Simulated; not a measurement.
**C4F6 (SMILES FC(F)(F)C#CC(F)(F)F) at 4 levels**

We compute a comparison of 4 runs (HF/3-21G, HF/def2-SVP, BLYP/6-31G, B3LYP/6-31G*) of C4F6. 

The results are computed with an electronic-structure code.

7 further runs of the same task are left out: 3 that didn't finish, 4 set aside as unsound or not needed. Runs told in other sessions of the task aren't counted.

## (1) The structure to begin with

C4F6: 10 atoms, total charge 0, spin state singlet. SMILES: `FC(F)(F)C#CC(F)(F)F`. The coordinates come from a PBE0-D4/def2-TZVP relaxation.

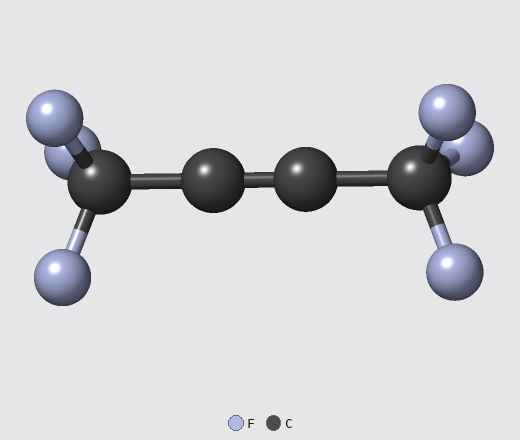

Viewed from a chosen angle; fluorine light blue, carbon dark grey.

## (2) Energy and forces at HF/3-21G (run 1)

The input, input.yaml:

```yaml
basis:
  gaussian:
    orbitals: 3-21G.json
crystal:
  periodic: [false, false, false]
  atoms:
    - symbol: F
      position_ang: [-0.457930, -2.575180, -1.070930]
    - symbol: C
      position_ang: [-0.670720, -1.314450, -1.443270]
    - symbol: F
      position_ang: [-1.976620, -1.159370, -1.652910]
    - symbol: F
      position_ang: [-0.038990, -1.111400, -2.597850]
    - symbol: C
      position_ang: [-0.193560, -0.380760, -0.417380]
    - symbol: C
      position_ang: [0.194700, 0.379780, 0.417740]
    - symbol: C
      position_ang: [0.670770, 1.314410, 1.443280]
    - symbol: F
      position_ang: [1.181570, 0.656410, 2.482260]
    - symbol: F
      position_ang: [-0.326350, 2.077920, 1.886260]
    - symbol: F
      position_ang: [1.617140, 2.112640, 0.952790]
hamiltonian:
  xc: hf
accuracy: high
output:
  forces: true
  orbitals: {seedname: orbitals}
```

The basis set 3-21G is read from a file made from the Basis Set Exchange's data (not shown).

Started as:

```bash
$ dft run input.yaml --threads 1 --pin off --max-ram 3480MiB --events-out events.jsonl --progress --plain --runs-dir runs
```

What it wrote, shortened:

```text
Warning: RAYON_NUM_THREADS=1 ignored (pool sized by the plan → 1); use --threads N
Functional definition: HF
  name "HF"
[...]
1996 factors; integrals over basis functions are off by at most 1.8e-8 eV
[...]
mean field -20245.01615611 eV, -743.9906211721 hartree, gradient 2.7e-8 eV, S^2 0.000000; 0 other end points of the search recorded, 0 dependent functions left out
[...]
reference -20245.01615611 eV, -743.9906211721 hartree; 39, 39 occupied and 51, 51 virtual orbitals, 1996 factors
Total energy: -20245.01615611 eV, -743.9906211721 hartree
Atom 0 at    -0.457930    -2.575180    -1.070930 Å, force     0.110184    -0.645549     0.193080 eV/Å
Atom 1 at    -0.670720    -1.314450    -1.443270 Å, force     0.314157     0.613898     0.674956 eV/Å
Atom 2 at    -1.976620    -1.159370    -1.652910 Å, force    -0.669740     0.081135    -0.105846 eV/Å
Atom 3 at    -0.038990    -1.111400    -2.597850 Å, force     0.325296     0.105784    -0.591107 eV/Å
Atom 4 at    -0.193560    -0.380760    -0.417380 Å, force     0.688413     1.348513     1.480274 eV/Å
Atom 5 at     0.194700     0.379780     0.417740 Å, force    -0.689222    -1.347687    -1.480557 eV/Å
Atom 6 at     0.670770     1.314410     1.443280 Å, force    -0.313119    -0.614764    -0.674183 eV/Å
Atom 7 at     1.181570     0.656410     2.482260 Å, force     0.261172    -0.339584     0.531201 eV/Å
Atom 8 at    -0.326350     2.077920     1.886260 Å, force    -0.512027     0.390300     0.225856 eV/Å
Atom 9 at     1.617140     2.112640     0.952790 Å, force     0.484885     0.407955    -0.253675 eV/Å
Dipole moment:     0.000206    -0.000178     0.000055 e Å
```

Run time: 3.6 s. Hardware: 1 thread of Arm Neoverse V2, shared host; peak memory 0.36 GiB.

## (3) Energy and gradient at HF/def2-SVP (run 2)

Edit input.yaml of step 2 so:

```diff
@@ -1,4 +1 @@
-basis:
-  gaussian:
-    orbitals: 3-21G.json
 crystal:
@@ -26,7 +23,6 @@
       position_ang: [1.617140, 2.112640, 0.952790]
-hamiltonian:
-  xc: hf
+basis:
+  gaussian: {orbitals: def2-SVP}
+hamiltonian: {xc: hf}
 accuracy: high
-output:
-  forces: true
-  orbitals: {seedname: orbitals}
+output: {forces: true, orbitals: {seedname: orbitals}}
```

Started as:

```bash
$ dft run input.yaml --threads 1 --pin off --max-ram 3480MiB --events-out events.jsonl --progress --plain --runs-dir runs
```

What it wrote, shortened:

```text
Warning: RAYON_NUM_THREADS=1 ignored (pool sized by the plan → 1); use --threads N
[... 2 set-up lines as earlier in the session ...]
[...]
3106 factors; integrals over basis functions are off by at most 3.1e-9 eV
[...]
mean field -20338.97550832 eV, -747.4435636781 hartree, gradient 2.6e-8 eV, S^2 0.000000; 0 other end points of the search recorded, 0 dependent functions left out
[...]
reference -20338.97550832 eV, -747.4435636781 hartree; 39, 39 occupied and 101, 101 virtual orbitals, 3106 factors
Total energy: -20338.97550832 eV, -747.4435636781 hartree
Atom 0 at    -0.457930    -2.575180    -1.070930 Å, force    -0.234665     1.276818    -0.416457 eV/Å
Atom 1 at    -0.670720    -1.314450    -1.443270 Å, force    -0.564342    -1.104463    -1.213639 eV/Å
Atom 2 at    -1.976620    -1.159370    -1.652910 Å, force     1.337346    -0.189055     0.185849 eV/Å
Atom 3 at    -0.038990    -1.111400    -2.597850 Å, force    -0.668377    -0.238697     1.163971 eV/Å
Atom 4 at    -0.193560    -0.380760    -0.417380 Å, force     0.621181     1.216443     1.335659 eV/Å
Atom 5 at     0.194700     0.379780     0.417740 Å, force    -0.621249    -1.216256    -1.335706 eV/Å
Atom 6 at     0.670770     1.314410     1.443280 Å, force     0.562509     1.106068     1.213402 eV/Å
Atom 7 at     1.181570     0.656410     2.482260 Å, force    -0.514525     0.709340    -1.044815 eV/Å
Atom 8 at    -0.326350     2.077920     1.886260 Å, force     1.047485    -0.761994    -0.427111 eV/Å
Atom 9 at     1.617140     2.112640     0.952790 Å, force    -0.965364    -0.798203     0.538847 eV/Å
Dipole moment:     0.000211    -0.000185     0.000055 e Å
```

Wall time 13 s (1 thread of Arm Neoverse V2, shared host); peak memory 0.58 GiB.

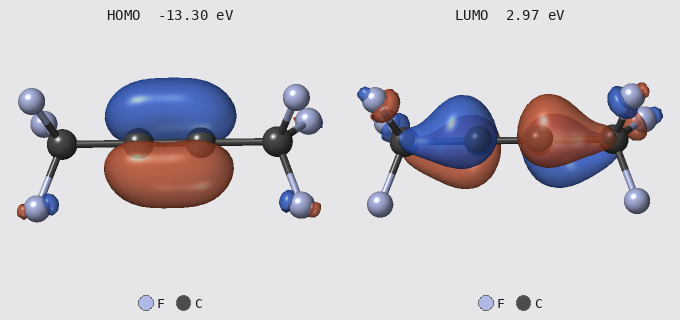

Frontier orbitals of this run, surfaces at ±0.2 Å^-3/2.

## (4) Energy and gradient at BLYP/6-31G (run 3)

The input, in.yaml:

```yaml
crystal:
  periodic: [false, false, false]
  atoms:
    - {symbol: F, position_ang: [-0.457930, -2.575180, -1.070930]}
    - {symbol: C, position_ang: [-0.670720, -1.314450, -1.443270]}
    - {symbol: F, position_ang: [-1.976620, -1.159370, -1.652910]}
    - {symbol: F, position_ang: [-0.038990, -1.111400, -2.597850]}
    - {symbol: C, position_ang: [-0.193560, -0.380760, -0.417380]}
    - {symbol: C, position_ang: [0.194700, 0.379780, 0.417740]}
    - {symbol: C, position_ang: [0.670770, 1.314410, 1.443280]}
    - {symbol: F, position_ang: [1.181570, 0.656410, 2.482260]}
    - {symbol: F, position_ang: [-0.326350, 2.077920, 1.886260]}
    - {symbol: F, position_ang: [1.617140, 2.112640, 0.952790]}
basis:
  gaussian: {orbitals: 6-31G}
hamiltonian: {xc: {name: BLYP}}
accuracy: high
output: {forces: true, orbitals: {seedname: orbitals}}
```

Started as:

```bash
$ dft run in.yaml --threads 1 --pin off --max-ram 3480MiB --events-out events.jsonl --progress --plain --runs-dir runs
```

What it wrote, shortened:

```text
Warning: RAYON_NUM_THREADS=1 ignored (pool sized by the plan → 1); use --threads N
Functional definition: BLYP
  name "BLYP"
[...]
2143 factors; integrals over basis functions are off by at most 1.0e-8 eV
[...]
mean field -20438.79726738 eV, -751.1119456617 hartree, gradient 5.4e-8 eV, S^2 0.000000; 0 other end points of the search recorded, 0 dependent functions left out
[...]
reference -20438.79730925 eV, -751.1119472006 hartree; 39, 39 occupied and 51, 51 virtual orbitals, 2143 factors
Total energy: -20438.79730925 eV, -751.1119472006 hartree
Atom 0 at    -0.457930    -2.575180    -1.070930 Å, force     0.590761    -3.369986     1.040243 eV/Å
Atom 1 at    -0.670720    -1.314450    -1.443270 Å, force     1.061847     2.076825     2.282332 eV/Å
Atom 2 at    -1.976620    -1.159370    -1.652910 Å, force    -3.507809     0.450513    -0.530444 eV/Å
Atom 3 at    -0.038990    -1.111400    -2.597850 Å, force     1.721332     0.579973    -3.080583 eV/Å
Atom 4 at    -0.193560    -0.380760    -0.417380 Å, force    -0.671440    -1.314945    -1.443859 eV/Å
Atom 5 at     0.194700     0.379780     0.417740 Å, force     0.671706     1.314855     1.443919 eV/Å
Atom 6 at     0.670770     1.314410     1.443280 Å, force    -1.059042    -2.079169    -2.281066 eV/Å
Atom 7 at     1.181570     0.656410     2.482260 Å, force     1.361815    -1.807982     2.768041 eV/Å
Atom 8 at    -0.326350     2.077920     1.886260 Å, force    -2.706494     2.028226     1.160395 eV/Å
Atom 9 at     1.617140     2.112640     0.952790 Å, force     2.537324     2.121690    -1.358978 eV/Å
Dipole moment:     0.000164    -0.000142     0.000042 e Å
```

Wall time 11 s (1 thread of Arm Neoverse V2, shared host); peak memory 0.36 GiB.

## (5) Energy and gradient at B3LYP/6-31G(d) (Cartesian functions) (run 4)

The input, run.yaml:

```yaml
crystal:
  periodic: [false, false, false]
  atoms:
    - {symbol: F, position_ang: [-0.457930, -2.575180, -1.070930]}
    - {symbol: C, position_ang: [-0.670720, -1.314450, -1.443270]}
    - {symbol: F, position_ang: [-1.976620, -1.159370, -1.652910]}
    - {symbol: F, position_ang: [-0.038990, -1.111400, -2.597850]}
    - {symbol: C, position_ang: [-0.193560, -0.380760, -0.417380]}
    - {symbol: C, position_ang: [0.194700, 0.379780, 0.417740]}
    - {symbol: C, position_ang: [0.670770, 1.314410, 1.443280]}
    - {symbol: F, position_ang: [1.181570, 0.656410, 2.482260]}
    - {symbol: F, position_ang: [-0.326350, 2.077920, 1.886260]}
    - {symbol: F, position_ang: [1.617140, 2.112640, 0.952790]}
basis:
  gaussian:
    orbitals: "6-31G*"
total_charge: 0
hamiltonian:
  xc: {name: B3LYP}
accuracy: high
output: {forces: true, orbitals: {seedname: orbitals}}
```

Started as:

```bash
$ dft run run.yaml --threads 1 --pin off --max-ram 3480MiB --events-out events.jsonl --progress --plain --runs-dir runs
```

What it wrote, shortened:

```text
Warning: RAYON_NUM_THREADS=1 ignored (pool sized by the plan → 1); use --threads N
Functional definition: B3LYP
  name "B3LYP"
[...]
3242 factors; integrals over basis functions are off by at most 3.3e-9 eV
[...]
mean field -20446.24903202 eV, -751.3857929614 hartree, gradient 5.1e-8 eV, S^2 0.000000; 0 other end points of the search recorded, 0 dependent functions left out
[...]
reference -20446.24906168 eV, -751.3857940515 hartree; 39, 39 occupied and 111, 111 virtual orbitals, 3242 factors
Total energy: -20446.24906168 eV, -751.3857940515 hartree
Atom 0 at    -0.457930    -2.575180    -1.070930 Å, force     0.122982    -0.601482     0.221575 eV/Å
Atom 1 at    -0.670720    -1.314450    -1.443270 Å, force     0.122639     0.239506     0.263239 eV/Å
Atom 2 at    -1.976620    -1.159370    -1.652910 Å, force    -0.639625     0.109130    -0.070735 eV/Å
Atom 3 at    -0.038990    -1.111400    -2.597850 Å, force     0.333311     0.133215    -0.545237 eV/Å
Atom 4 at    -0.193560    -0.380760    -0.417380 Å, force    -0.246867    -0.483436    -0.530989 eV/Å
Atom 5 at     0.194700     0.379780     0.417740 Å, force     0.246748     0.483678     0.530928 eV/Å
Atom 6 at     0.670770     1.314410     1.443280 Å, force    -0.122536    -0.239550    -0.262884 eV/Å
Atom 7 at     1.181570     0.656410     2.482260 Å, force     0.240254    -0.361950     0.486718 eV/Å
Atom 8 at    -0.326350     2.077920     1.886260 Å, force    -0.515889     0.351846     0.188165 eV/Å
Atom 9 at     1.617140     2.112640     0.952790 Å, force     0.458983     0.369043    -0.280780 eV/Å
Dipole moment:     0.000139    -0.000122     0.000033 e Å
```

Run time: 26 s. Hardware: 1 thread of Arm Neoverse V2, shared host; peak memory 0.71 GiB.

## (6) The series

```csv
run,level,Cartesian functions,energy (Eh),dipole moment (D),HOMO energy (eV),LUMO energy (eV),wall time
1,HF/3-21G,no,-743.990621,0.00,-13.56,2.89,3.6 s
2,HF/def2-SVP,no,-747.443564,0.00,-13.30,2.97,13 s
3,BLYP/6-31G,no,-751.111947,0.00,-8.37,-1.82,11 s
4,B3LYP/6-31G* (Cartesian functions),yes,-751.385794,0.00,-9.25,-0.85,26 s
```

## (7) Outcome

| quantity | value |
| --- | --- |
| run 4: total energy | -751.38579 Eh |
| run 4: dipole moment | 0.00 D |
| run 4: HOMO energy | -9.25 eV |
| run 4: LUMO energy | -0.85 eV |
| run 4: HOMO–LUMO gap | 8.40 eV |
| run 4: largest force on an atom | 0.759 eV/Å |

What this shows: The HOMO–LUMO gap runs from 6.55 eV (BLYP/6-31G) to 16.45 eV (HF/3-21G). The two ends differ in method and basis. Totals of different functionals can't be ranked against each other. All runs together took 53 s, the longest 26 s.
